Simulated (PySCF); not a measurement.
**Mg2S: singlet, from a bent start**

Aim: relax Mg2S as a singlet from a hand-made bent geometry, check by its vibrations whether the end is a minimum, and collect its spectrum and constants.

The runs use PySCF 2.14.0; PBE0, basis S def2-TZVP, Mg def2-TZVP, no relativity, density fitting.

## Step 1: The starting structure

3 atoms, charge 0, spin multiplicity 1.

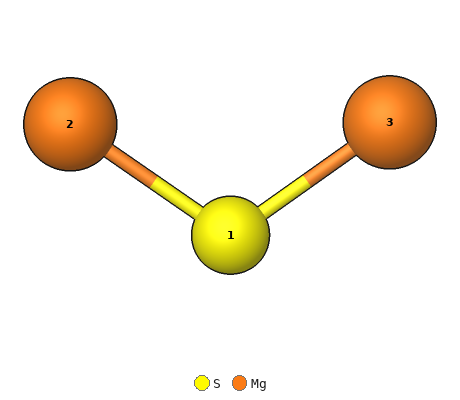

The starting geometry (sulfur yellow, magnesium orange); atoms are numbered from 1 in the order of the file.

```xyz
3
charge 0 multiplicity 1
S     0.0000    0.0000   -0.8329
Mg    1.9823    0.0000    0.5552
Mg   -1.9823    0.0000    0.5552
```

## Step 2: Relaxation: bent start, singlet

One driver script runs all steps and calls PySCF; scf.py shows how it sets up the SCF of each step. The optimiser is the driver's own. Before each start the driver seeks the lowest SCF state from one or more starting densities and follows internal instabilities, so scf.py alone need not reach the same state.

The program finds C2v symmetry in the start, which this walk keeps. The walk stops when the largest gradient is under 0.0003 Eh/bohr and the energy has settled too.

Input file scf.py:

```python
from pyscf import gto, scf, dft
mol = gto.M(atom='''
S      0.000000     0.000000    -0.832943
Mg     1.982300    -0.000000     0.555157
Mg    -1.982300     0.000000     0.555157''',
    basis={'S': 'def2-TZVP', 'Mg': 'def2-TZVP'},
    charge=0, spin=0)
mf = dft.RKS(mol, xc='PBE0')
mf.grids.atom_grid = (50, 194)
aux = {'S': 'def2-universal-JKFIT', 'Mg': 'def2-universal-JKFIT'}
mf = mf.density_fit(auxbasis=aux)
mf.kernel()
```

The optimiser's trace:

| step | energy (Eh) | change (kJ/mol) | largest symmetric gradient (Eh/bohr) |
| --- | --- | --- | --- |
| 0 | -798.021447 | 0.00 | 0.02182 |
| 1 | -798.025349 | -10.25 | 0.01339 |
| 2 | -798.027561 | -16.05 | 0.00716 |
| 3 | -798.027904 | -16.95 | 0.00206 |
| 4 | -798.028323 | -18.05 | 0.00420 |
| 5 | -798.028899 | -19.57 | 0.00533 |
| 6 | -798.029722 | -21.73 | 0.00661 |
| 7 | -798.030839 | -24.66 | 0.00794 |
| 8 | -798.032248 | -28.36 | 0.00911 |
| 9 | -798.033893 | -32.68 | 0.00991 |
| 10 | -798.035660 | -37.32 | 0.01018 |
| 11 | -798.040095 | -48.96 | 0.00692 |
| 12 | -798.040520 | -50.08 | 0.00195 |
| 13 | -798.040566 | -50.20 | 0.00022 |
| 14 | -798.040567 | -50.20 | 0.00003 |

The walk needed 27 s of wall time on 4 threads, shared host.

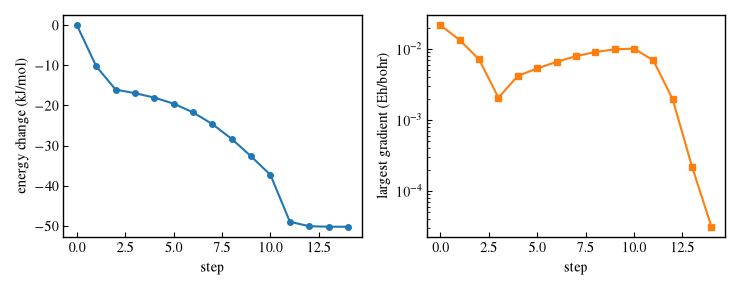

Energy and largest gradient along the walk.

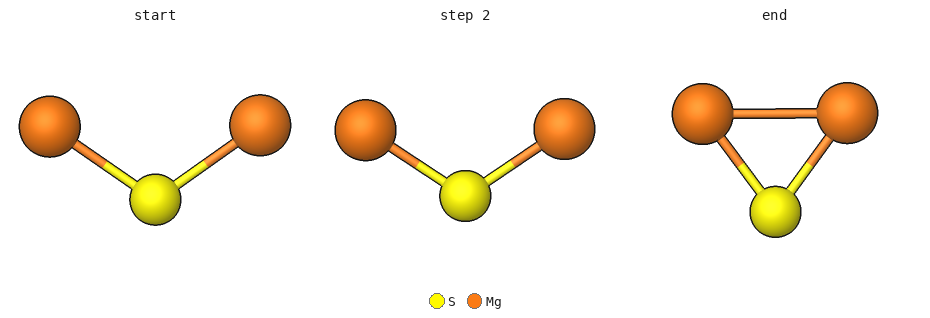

The geometry along the walk, at one scale.

End point (C2v, 14 steps, 50.2 kJ/mol gained): Mg–Mg 2.724 Å, S–Mg 2.299 Å (×2); Mg–Mg–S 53.7° (×2), Mg–S–Mg 72.7°.

## Step 3: Hessian and properties

The point is checked on the finer grid, and tightened if its gradient asks for it. The Hessian and the dipole derivatives come from central differences of analytic gradients, with steps of 0.01 bohr.

scf.py, as its differences from that of step 2:

```diff
@@ -3,3 +3,3 @@
-S      0.000000     0.000000    -0.832943
-Mg     1.982300    -0.000000     0.555157
-Mg    -1.982300     0.000000     0.555157''',
+S      0.000000     0.000000    -1.111260
+Mg     1.361817    -0.000000     0.740655
+Mg    -1.361817     0.000000     0.740655''',
@@ -9 +9 @@
-mf.grids.atom_grid = (50, 194)
+mf.grids.atom_grid = (75, 302)
```

This SCF starts from the last density.

SCF at the final geometry:

```text
init E= -798.040690389852
  HOMO = -0.18253616543732  LUMO = -0.11034107205419  gap/eV = 1.96453
cycle= 1 E= -798.040690389773  delta_E= 7.91e-11  |g|= 1.53e-05  |ddm|= 4.16e-05
  HOMO = -0.1825353442675  LUMO = -0.110340953997252  gap/eV = 1.96451
cycle= 2 E= -798.040690389439  delta_E= 3.34e-10  |g|= 2.97e-05  |ddm|= 8.39e-05
  HOMO = -0.182535828973851  LUMO = -0.110341013668464  gap/eV = 1.96452
cycle= 3 E= -798.040690389883  delta_E= -4.44e-10  |g|= 1.29e-06  |ddm|= 5.78e-05
  HOMO = -0.182535858304622  LUMO = -0.110341021453205  gap/eV = 1.96452
cycle= 4 E= -798.040690389886  delta_E= -3.18e-12  |g|= 4.8e-08  |ddm|= 2.49e-06
  HOMO = -0.182535865952353  LUMO = -0.110341026971266  gap/eV = 1.96452
Extra cycle  E= -798.040690389884  delta_E= 2.05e-12  |g|= 5.31e-08  |ddm|= 1.2e-07
converged SCF energy = -798.040690389884
```

The whole step took 19 s.

Geometry: C2v; Mg–Mg 2.724 Å, S–Mg 2.299 Å (×2); Mg–Mg–S 53.7° (×2), Mg–S–Mg 72.7°.

Harmonic modes (main isotopes):

```json
{"symmetry": "a1", "ω (cm⁻¹)": "213", "IR (km/mol)": "5.7", "μ (u)": "24.97"}
{"symmetry": "b2", "ω (cm⁻¹)": "338", "IR (km/mol)": "2.9", "μ (u)": "26.25"}
{"symmetry": "a1", "ω (cm⁻¹)": "460", "IR (km/mol)": "41.6", "μ (u)": "26.97"}
```

All wavenumbers are real: a minimum.

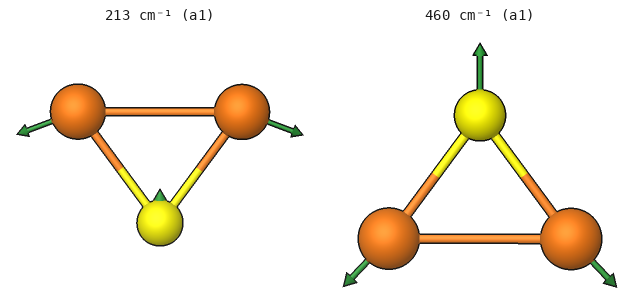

Displacements of 2 of the modes, as arrows (one member where a mode is degenerate).

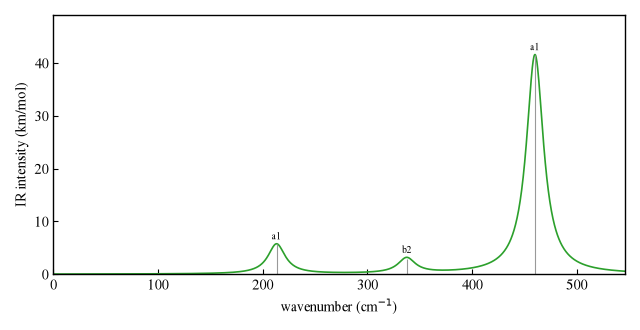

The harmonic infrared spectrum (widths in cm⁻¹). Lines are broadened to a width of 20 cm⁻¹ (Lorentzian).

Properties at this point:

```yaml
Dipole_moment: 2.98 D
Highest_occupied_level: -4.97 eV
Lowest_empty_level: -3.00 eV
Rotational_constants: 0.2562, 0.1895, 0.1089 cm⁻¹
Zero-point_energy: 6.0 kJ/mol
Principal_polarisabilities: 101.0, 113.9, 229.0 bohr³
Atomisation_energy_without_zero-point_energy: 382 kJ/mol
Principal_traceless_quadrupole_moments_about_the_centre_of_mass: -14.50, -2.82, 17.32 D Å
Entropy_at_298.15_K_and_1_bar: 280.0 J/(mol K)
Heat_capacity_Cp_at_298.15_K: 53.2 J/(mol K)
Enthalpy_at_298.15_K_above_0_K: 12.99 kJ/mol
Rotational_symmetry_number: 2
```

Populations by atom (charges in e):

| atom | Mulliken | Löwdin | polar tensor | Mayer order to S1 |
| --- | --- | --- | --- | --- |
| S1 | -0.63 | 0.02 | -0.44 | – |
| Mg2,3 | 0.32 | -0.01 | 0.22 | 1.01 |

Mulliken populations on S1: s 5.89, p 10.71, d 0.03, f 0.00.

## Step 4: Stability of the closed shell

At the lowest minimum the closed shell is tested against spin polarisation, on the (50, 194) grid. It is unstable: an open-shell solution lies lower. That solution was not followed to a minimum here.

## Step 5: Summary of results

| quantity | value |
| --- | --- |
| minimum | singlet, C2v (closed shell, unstable towards spin polarisation) |
| geometry | Mg–Mg 2.724 Å, S–Mg 2.299 Å (×2); Mg–Mg–S 53.7° (×2), Mg–S–Mg 72.7° |
| wavenumbers (cm⁻¹) | 213 (a1), 338 (b2), 460 (a1) |
| dipole moment | 2.98 D |
| highest occupied, lowest empty level | -4.97, -3.00 eV |
| polar-tensor charge of S1 | -0.44 e |
| zero-point energy | 6.0 kJ/mol |

What this shows: The bent start keeps its C2v symmetry and ends in a minimum. The strongest infrared band lies at 460 cm⁻¹ (a1). Only this shape and spin were tried, so other structures or states may lie lower. Spin polarisation would lower this closed shell, so its numbers describe a constrained state.

The search up to here took 57 s.
